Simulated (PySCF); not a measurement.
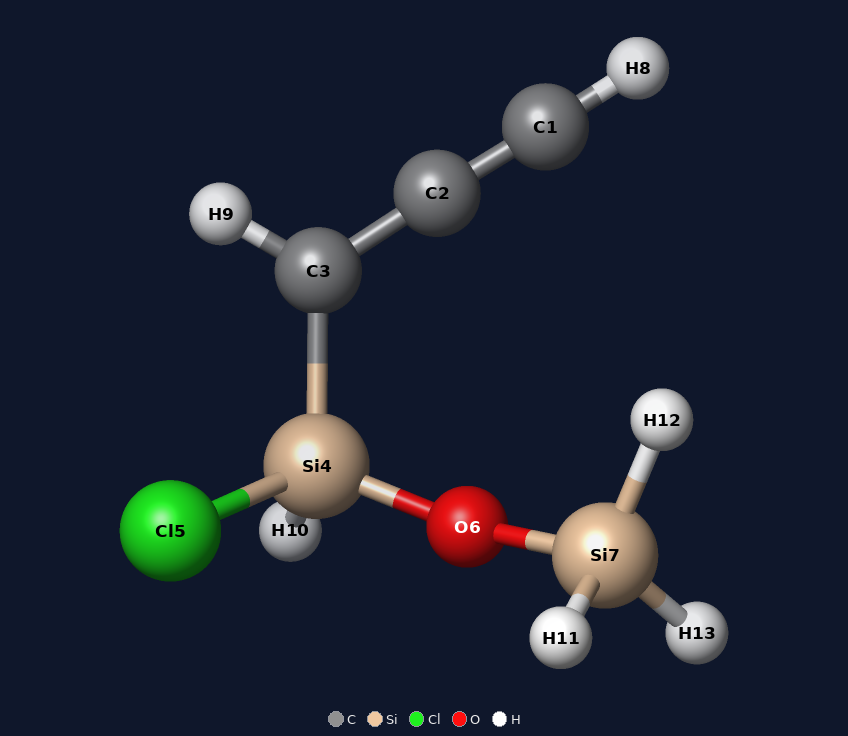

Charge 0, doublet. Computed geometry: GFN2-xTB optimisation. No frequency run is at hand to confirm it as a minimum. Level of theory: UKS B3LYP, pcH-1 on C Cl H O Si, non-relativistic (PySCF 2.14.0). Fermi-contact and spin-dipolar terms alone, no spin-orbit part.

Question. Which nucleus has the largest dipolar (anisotropic) hyperfine coupling?

Answer. 13C at C3: principal values −56.3, −55.1, 111.4 MHz.

List the isotropic and dipolar parts for the nuclei with the largest dipolar parts, one of each equivalent set.

```tsv
atom	isotope	a_iso (MHz)	dipolar part (MHz)
C3	13C	59.9	−56.3, −55.1, 111.4
C1	13C	44.6	−45.3, −34.7, 80.0
H9	1H	−48.5	−26.0, −0.9, 26.9
H8	1H	−42.3	−20.1, −2.0, 22.1
C2	13C	−60.9	−19.4, −2.1, 21.6
Cl5	35Cl	4.7	−2.2, −2.1, 4.3
H10	1H	27.3	−2.6, −1.1, 3.7
Si4	29Si	38.2	−2.0, −0.6, 2.6
```

The geometry is semi-empirical. Around Si such bond lengths and angles can be off by a tenth of an ångström or more and by several degrees, and values that hang on the shape move with them.

The PySCF run behind this (13 atoms in its input) needed 89 s (wall time) on one thread of Arm Neoverse V1, with a peak memory of 1 GiB. The host was shared, so the time is rough.
